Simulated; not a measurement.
# The pair Cl···CH₆OSi, charge −1: a pair, distance and angle, part 2 of 2

A grid of calculations on the pair Cl···CH₆OSi, charge −1, to see where the energy is lowest and how it rises around there.

RKS B3LYP-D4/def2-SVPD. Earlier steps stand in the parts before.

### 8 Grid point (2.219 Å, −90°)

Input file input.yaml:

```yaml
crystal:
  periodic: [false, false, false]
  atoms:
    - { symbol: Cl, position_ang: [-1.537632, 0.496465, 1.013197] }
    - { symbol: C, position_ang: [0.653936, -1.134297, 1.043547] }
    - { symbol: O, position_ang: [0.890573, -0.537212, -0.188574] }
    - { symbol: Si, position_ang: [-0.252076, 0.67772, -0.786373] }
    - { symbol: H, position_ang: [0.633556, -0.396635, 1.87578] }
    - { symbol: H, position_ang: [1.451345, -1.86623, 1.267866] }
    - { symbol: H, position_ang: [-0.316208, -1.677593, 1.072655] }
    - { symbol: H, position_ang: [0.472843, 0.935752, -2.050898] }
    - { symbol: H, position_ang: [-0.155389, 1.65487, 0.336217] }
    - { symbol: H, position_ang: [-1.488194, -0.1567, -0.797175] }
total_charge: -1
basis:
  gaussian: { orbitals: def2-SVPD }
hamiltonian:
  xc: { name: B3LYP }
  dispersion: d4
output:
  forces: true
```

Started as:

```sh
> dft run input.yaml --threads 1 --pin off --max-ram 2560MiB --backend cpu --events-out ev --progress --plain --runs-dir out
```

What it wrote:

```text
Warning: RAYON_NUM_THREADS=1 ignored (pool sized by the plan → 1); use --threads N
Engine: dft, x86_64-unknown-linux-gnu
Functional definition: B3LYP
  parameter a0 = 0.2
  parameter ax = 0.72
  parameter ac = 0.81
  exchange = (1 - a0 - ax)*slater_x + ax*b88_x + a0*exact_x
  correlation = (1 - ac)*vwn_rpa_c + ac*lyp_c
1251 factors; their error is unknown
mean field evaluation 1: about -23572.9702 eV, gradient 2.5e1 eV
mean field evaluation 2: about -23572.2324 eV, gradient 3.3e1 eV
mean field evaluation 4: about -23574.3503 eV, gradient 1.9e0 eV
mean field evaluation 8: about -23574.3596 eV, gradient 1.8e-2 eV
mean field evaluation 16: about -23574.4639 eV, gradient 4.3e-5 eV
mean field -23574.46389418 eV, -866.3455687656 hartree, gradient 4.3e-5 eV, S^2 0.000000; 0 other end points of the search recorded, 0 dependent functions left out
the calculation of the forces begins
reference -23574.46417175 eV, -866.3455789662 hartree; 26, 26 occupied and 116, 116 virtual orbitals, 1251 factors
Total energy: -23574.88325115 eV, -866.3609798499 hartree
Atom 0 at    -1.537632     0.496465     1.013197 Å, force    -4.462784    -0.223213     5.610391 eV/Å
Atom 1 at     0.653936    -1.134297     1.043547 Å, force     0.315768    -0.562917     0.520037 eV/Å
Atom 2 at     0.890573    -0.537212    -0.188574 Å, force     0.026043     0.350678    -0.591406 eV/Å
Atom 3 at    -0.252076     0.677720    -0.786373 Å, force     1.677292    -1.611324     0.601590 eV/Å
Atom 4 at     0.633556    -0.396635     1.875780 Å, force     0.074721    -0.314844    -0.136721 eV/Å
Atom 5 at     1.451345    -1.866230     1.267866 Å, force     0.200006    -0.033677    -0.179361 eV/Å
Atom 6 at    -0.316208    -1.677593     1.072655 Å, force     0.344572     0.039947     0.087290 eV/Å
Atom 7 at     0.472843     0.935752    -2.050898 Å, force     0.189139     0.364845    -0.803521 eV/Å
Atom 8 at    -0.155389     1.654870     0.336217 Å, force     1.554813     1.997697    -1.924249 eV/Å
Atom 9 at    -1.488194    -0.156700    -0.797175 Å, force     0.080431    -0.007192    -3.184050 eV/Å
Dipole moment:     0.216478    -0.170507     0.018076 e Å
```

It took 8.4 s on 1 thread of Intel Xeon at 2.70GHz, shared host; peak memory 0.33 GiB.

Energy on the map's scale: 224 kJ/mol.

### 9 The map

79 points were computed, and 2 have no value (skipped by design, atoms too close, or no result). Energies in kJ/mol, from the ion and the molecule far apart, frozen as in the relaxed pair, each in its own basis (no counterpoise correction):

```
turn of Cl1 about Si4 (°) ↓, distance Si4···Cl1 (Å) →  2.219  2.328  2.506  2.726  2.977  3.255  3.556  3.878  4.219
                                                  120    569    440    281    153     73     31     13      7      7
                                                   90      –      –    536    224     75      9    −16    −21    −18
                                                   60    863    625    364    174     60      1    −22    −28    −26
                                                   30    106     56      2    −35    −53    −57    −52    −45    −37
                                                    0    −65    −87   −102   −104    −96    −83    −68    −55    −44
                                                  −30     35     −2    −39    −60    −67    −64    −56    −47    −39
                                                  −60    198    135     62      7    −25    −38    −40    −36    −31
                                                  −90    224    157     79     20    −16    −34    −39    −37    −32
                                                 −120   1370   1327   1250   1130    945    689    415    198     68
```

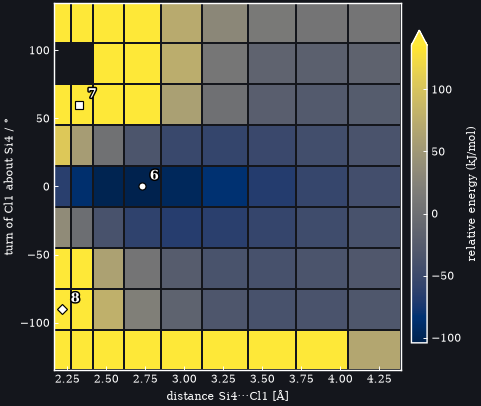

The map; numbers mark the steps of this session that print a point's run. The picture shows one coloured cell a grid point, one colour for all values above the top of the scale, blanks where no value was computed.

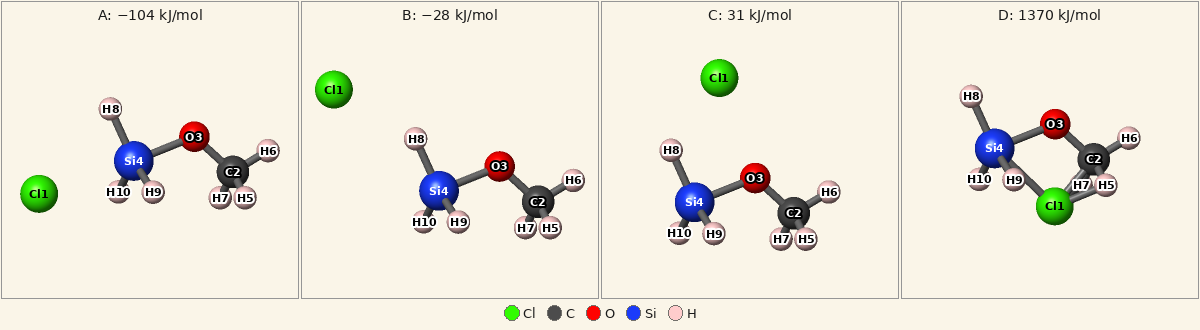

Structures on the grid, at one scale: A at (2.726 Å, 0°); B at (3.878 Å, 60°); C at (3.255 Å, 120°); D at (2.219 Å, −120°).

The largest force on an atom (eV/Å) at each point:

```
turn of Cl1 about Si4 (°) ↓, distance Si4···Cl1 (Å) →  2.219  2.328  2.506  2.726  2.977  3.255  3.556  3.878  4.219
                                                  120   13.9   11.5    8.0    4.8    2.8    3.4    3.7    3.8    3.9
                                                   90      –      –   22.7    9.4    3.9    2.4    2.8    3.1    3.3
                                                   60   29.3   20.7   12.3    6.7    3.3    2.9    2.9    2.9    3.0
                                                   30    6.5    4.9    3.1    2.1    2.0    2.0    2.2    2.3    2.5
                                                    0    2.6    1.5    0.4    0.2    0.6    1.0    1.5    1.9    2.2
                                                  −30    4.4    3.1    1.8    1.8    1.8    1.9    2.1    2.3    2.5
                                                  −60    6.8    5.3    3.5    2.7    2.7    2.8    2.9    3.0    3.0
                                                  −90    7.2    5.6    3.7    3.0    3.3    3.4    3.5    3.5    3.6
                                                 −120   29.3   28.8   27.6   25.9   23.5   19.3   13.2    7.3    4.4
```

### 10 Outcome

What follows sums up all 2 parts.

```
                                            quantity                                                                      value
                                        lowest point                                                 (2.726 Å, 0°), −104 kJ/mol
highest computed point (blank points may lie higher)                             (2.219 Å, −120°), 1474 kJ/mol above the lowest
                     largest force on an atom (eV/Å)  0.2 at (2.726 Å, 0°) to 29.3 at (2.219 Å, −120°); 0.2 at the lowest point
                             time for the whole task                                            15 min on 1 thread, shared host
```

What this shows: The lowest computed point is at (2.726 Å, 0°), −104 kJ/mol from the ion and the molecule far apart, frozen as in the relaxed pair, each in its own basis (no counterpoise correction). The grid is coarse, so the lowest point of the scanned range may lie between grid points; coordinates that were held can hide deeper minima. The highest computed point, (2.219 Å, −120°), lies 1474 kJ/mol above the lowest. Between some neighbouring points the energy changes steeply, from close contacts of the rigid frames or a change of state; the map doesn't tell which. No counterpoise correction was made, so wells between separate parts tend to come out somewhat too deep.
